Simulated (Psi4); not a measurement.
# Run report: TiH₄O₄, single-point calculation

TiH₄O₄, computed with M06-2X/def2-SVP, RKS (Psi4 1.11).

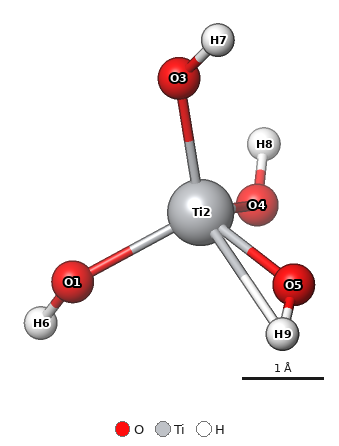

Figure 1. The structure (ball-and-stick view, seen at a tilt; atoms are numbered from 1 in the order of the input). Sticks mark near contacts. Bond lengths as drawn: H–O 0.81 to 0.96 Å, H–Ti 2.40 Å and O–Ti 1.80 Å.

**Input file (calc.py)**
```python
import psi4

psi4.set_memory('1600 MB')
psi4.set_num_threads(1)
psi4.set_output_file('output.dat', False)

m = psi4.geometry("""
0 1
O     -0.24924354     2.65825695    -2.33222061
Ti    -0.01242306     0.26151731     0.07279603
O      3.10872420    -1.09039276    -0.05205818
O     -2.34755763    -2.15599043    -0.46347045
O     -0.56150188     1.63381752     3.13863100
H     -1.54979085     2.93332549    -3.56088275
H      4.27897489    -1.41289342     1.29078121
H     -2.13498234    -3.85116925    -1.06198451
H     -0.63262361     3.11428755     3.55153238
units bohr
symmetry c1
""")

psi4.set_options({
    'reference': 'rks',
})

E = psi4.energy('m06-2x/def2-SVP', molecule=m)
print('E =', round(E, 9))
for k, v in sorted(psi4.core.scalar_variables().items()):
    print(f'{k:45s} {v:18.10f}')
```

Launched with:
```bash
python calc.py
```

**What the program printed**
```
Psi4 1.11 release

   => Loading Basis Set <=

    Name: DEF2-SVP
    Role: ORBITAL
    Keyword: BASIS

         ---------------------------------------------------------
                                   SCF
                              RKS Reference
                        1 Threads,   1525 MiB Core
         ---------------------------------------------------------

  ==> Geometry <==

    Molecular point group: c1
    Full point group: C1

    Geometry (in Bohr), charge = 0, multiplicity = 1:

       Center              X                  Y                   Z               Mass
    ------------   -----------------  -----------------  -----------------  -----------------
         O           -0.236934073558     2.399073385191    -2.404351444293    15.994914619570
         TI          -0.000113593558     0.002333745191     0.000665195707    47.947941980000
         O            3.121033666442    -1.349576324809    -0.124189014293    15.994914619570
         O           -2.335248163558    -2.415173994809    -0.535601284293    15.994914619570
         O           -0.549192413558     1.374633955191     3.066500165707    15.994914619570
         H           -1.537481383558     2.674141925191    -3.633013584293     1.007825032230
         H            4.291284356442    -1.672076984809     1.218650375707     1.007825032230
         H           -2.122672873558    -4.110352814809    -1.134115344293     1.007825032230
         H           -0.620314143558     2.855103985191     3.479401545707     1.007825032230

  Running in c1 symmetry.

  Rotational constants: A =      0.10988  B =      0.10941  C =      0.10690 [cm^-1]
  Rotational constants: A =   3294.19332  B =   3280.07983  C =   3204.71846 [MHz]
  Nuclear repulsion =  328.451293804163811

  Charge       = 0
  Multiplicity = 1
  Electrons    = 58
  Nalpha       = 29
  Nbeta        = 29

  ==> Algorithm <==

  SCF Algorithm Type is DF.
  DIIS enabled.
  MOM disabled.
  Fractional occupation disabled.
  Guess Type is SAD.
  Energy threshold   = 1.00e-06
  Density threshold  = 1.00e-06
  Integral threshold = 1.00e-12

  ==> Primary Basis <==

  Basis Set: DEF2-SVP
    Blend: DEF2-SVP
    Number of shells: 47
    Number of basis functions: 107
    Number of Cartesian functions: 116
    Spherical Harmonics?: true
    Max angular momentum: 3

  ==> DFT Potential <==

   => LibXC <=

    Version 7.1.2

   => Composite Functional: M06-2X <=

    Deriv               =              1
    GGA                 =           TRUE
    Meta                =           TRUE

    Exchange Hybrid     =           TRUE
    MP2 Hybrid          =          FALSE

   => Exchange Functionals <=

    1.0000   XC_HYB_MGGA_X_M06_2X

   => Exact (HF) Exchange <=

    0.5400               HF

   => Correlation Functionals <=

    1.0000   XC_MGGA_C_M06_2X

   => LibXC Density Thresholds  <==

    XC_MGGA_C_M06_2X:  1.00E-12
    XC_HYB_MGGA_X_M06_2X:  1.00E-15

   => Molecular Quadrature <=

    Radial Scheme          =       TREUTLER
    Pruning Scheme         =           NONE
    Nuclear Scheme         =       TREUTLER

    Blocking Scheme        =         OCTREE
    BS radius alpha        =              1
    Pruning alpha          =              1
    Radial Points          =             75
    Spherical Points       =            302
    Total Points           =         195987
    Total Blocks           =           1508
    Max Points             =            256
    Max Functions          =            104
    Weights Tolerance      =       1.00E-15

   => Loading Basis Set <=

    Name: (DEF2-SVP AUX)
    Role: JKFIT
    Keyword: DF_BASIS_SCF

  ==> Integral Setup <==

  DFHelper Memory: AOs need 0.061 GiB; user supplied 0.107 GiB.
  SCF_SUBTYPE=INCORE selected. In-core MEM_DF algorithm will be used.
  Using in-core AOs.

  ==> MemDFJK: Density-Fitted J/K Matrices <==

    J tasked:                   Yes
    K tasked:                   Yes
    wK tasked:                   No
    Memory [MiB]:               109
    Algorithm:                 Core
    Schwarz Cutoff:           1E-12
    Mask sparsity (%):       1.6421
    Fitting Condition:        1E-10

   => Auxiliary Basis Set <=

  Basis Set: (DEF2-SVP AUX)
    Blend: DEF2-UNIVERSAL-JKFIT
    Number of shells: 182
    Number of basis functions: 644
    Number of Cartesian functions: 829
    Spherical Harmonics?: true
    Max angular momentum: 6

  Cached 100.0% of DFT collocation blocks in 1.011 [GiB].

  Minimum eigenvalue in the overlap matrix is 2.1974587030E-02.
  Reciprocal condition number of the overlap matrix is 5.1765747768E-03.
    Using symmetric orthogonalization.

  ==> Pre-Iterations <==

  SCF Guess: Superposition of Atomic Densities via on-the-fly atomic UHF (no occupation information).

   -------------------------
    Irrep   Nso     Nmo
   -------------------------
     A        107     107
   -------------------------
    Total     107     107
   -------------------------

  ==> Iterations <==

                           Total Energy        Delta E     RMS |[F,P]|

   @DF-RKS iter SAD: -1150.74727012090284   -1.15075e+03   0.00000e+00
   @DF-RKS iter   1: -1151.68532222440012   -9.38052e-01   1.24678e-02 DIIS/ADIIS
   @DF-RKS iter   2: -1145.83362281247923    5.85170e+00   4.13202e-02 DIIS/ADIIS
   @DF-RKS iter   3: -1152.27020037715215   -6.43658e+00   6.29632e-03 DIIS/ADIIS
   @DF-RKS iter   4: -1152.42306004854777   -1.52860e-01   1.08198e-03 DIIS/ADIIS
   @DF-RKS iter   5: -1152.42977024921856   -6.71020e-03   1.99343e-04 DIIS/ADIIS
   @DF-RKS iter   6: -1152.42990730390807   -1.37055e-04   1.14415e-04 DIIS/ADIIS
   @DF-RKS iter   7: -1152.42996830852189   -6.10046e-05   1.40845e-05 DIIS
   @DF-RKS iter   8: -1152.42997035949907   -2.05098e-06   5.09201e-06 DIIS
   @DF-RKS iter   9: -1152.42997055023670   -1.90738e-07   3.68934e-06 DIIS
   @DF-RKS iter  10: -1152.42997063977646   -8.95398e-08   4.32795e-07 DIIS
  Energy and wave function converged.

  ==> Post-Iterations <==

   Electrons on quadrature grid:
      Ntotal   =   57.9999657533 ; deviation = -3.425e-05

    Orbital Energies [Eh]
    ---------------------

    Doubly Occupied:

       1A   -180.521286     2A    -20.512940     3A    -19.622828
       4A    -19.622772     5A    -19.622748     6A    -19.607724
       7A    -17.217603     8A    -17.217278     9A    -17.217228
      10A     -2.630674    11A     -1.699908    12A     -1.698743
      13A     -1.698565    14A     -1.102442    15A     -1.063897
      16A     -1.055956    17A     -1.055612    18A     -0.585049
      19A     -0.560326    20A     -0.560112    21A     -0.556914
      22A     -0.440687    23A     -0.430350    24A     -0.421460
      25A     -0.413113    26A     -0.411621    27A     -0.383711
      28A     -0.383069    29A     -0.381524

    Virtual:

      30A      0.001520    31A      0.009987    32A      0.010828
      33A      0.031944    34A      0.034974    35A      0.049586
      36A      0.119809    37A      0.123970    38A      0.140791
      39A      0.183767    40A      0.235216    41A      0.278856
      42A      0.302296    43A      0.306567    44A      0.609404
      45A      0.641534    46A      0.650686    47A      0.688430
      48A      0.704245    49A      0.768325    50A      0.784643
      51A      0.809847    52A      0.902671    53A      0.996148
      54A      1.059354    55A      1.062323    56A      1.065451
      57A      1.068146    58A      1.077806    59A      1.081997
      60A      1.093740    61A      1.169226    62A      1.197600
      63A      1.206961    64A      1.248147    65A      1.344114
      66A      1.354490    67A      1.374892    68A      1.383947
      69A      1.471545    70A      1.476409    71A      1.487380
      72A      1.536319    73A      1.552900    74A      1.579318
      75A      1.632230    76A      1.644693    77A      1.700156
      78A      1.706974    79A      1.721703    80A      1.782677
      81A      1.788390    82A      1.791084    83A      1.848537
      84A      2.305365    85A      2.341770    86A      2.347655
      87A      2.685089    88A      2.754653    89A      2.760193
      90A      2.813691    91A      2.838594    92A      2.859922
      93A      2.885474    94A      2.889482    95A      2.911025
      96A      3.044195    97A      3.063762    98A      3.081195
      99A      3.118466   100A      3.156534   101A      3.189369
     102A      3.232506   103A      3.320520   104A      3.746305
     105A      3.782986   106A      3.786176   107A      4.012551

    Final Occupation by Irrep:
              A
    DOCC [    29 ]
    NA   [    29 ]
    NB   [    29 ]

  @DF-RKS Final Energy: -1152.42997063977646

   => Energetics <=

    Nuclear Repulsion Energy =            328.4512938041638108
    One-Electron Energy =               -2234.1522402055425118
    Two-Electron Energy =                 790.3975510106251932
    DFT Exchange-Correlation Energy =     -37.1265752490229914
    Empirical Dispersion Energy =           0.0000000000000000
    VV10 Nonlocal Energy =                  0.0000000000000000
    Total Energy =                      -1152.4299706397764567

Computation Completed

Properties will be evaluated at   0.000000,   0.000000,   0.000000 [a0]

Properties computed using the SCF density matrix

 Multipole Moments:

 ------------------------------------------------------------------------------------
     Multipole            Electronic (a.u.)      Nuclear  (a.u.)        Total (a.u.)
 ------------------------------------------------------------------------------------

 L = 1.  Multiply by 2.5417464519 to convert [e a0] to [Debye]
 Dipole X            :          0.0042997            0.0055890            0.0098887
 Dipole Y            :          0.0384747           -0.1301853           -0.0917106
 Dipole Z            :         -0.0264016           -0.0355753           -0.0619770
 Magnitude           :                                                    0.1111295

 ------------------------------------------------------------------------------------

	total time  =          7 seconds =       0.12 minutes
```

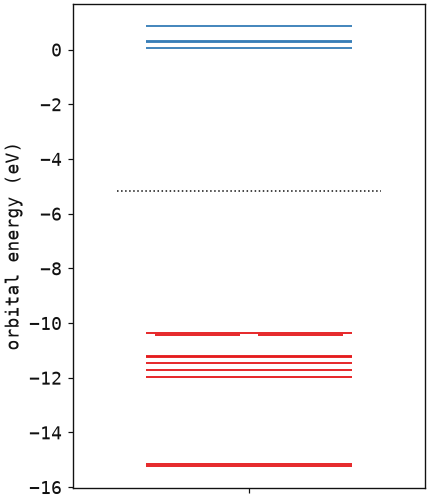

Figure 2. Orbital energies near the frontier; the dotted line parts filled from empty levels, and levels within 0.02 eV of each other stand side by side. Highest filled −10.38 eV, lowest empty 0.04 eV, 10.42 eV apart.

**Summary**

- outcome: converged
- total energy: −1152.429971 hartree
- basis functions: 107
- HOMO: −10.38 eV
- LUMO: 0.04 eV
- dipole moment: 0.28 D
- hardware: 1 thread of Intel Xeon (Granite Rapids), 64 GiB of memory available, shared host
- wall time: 8.4 s
- peak memory: 1.3 GiB
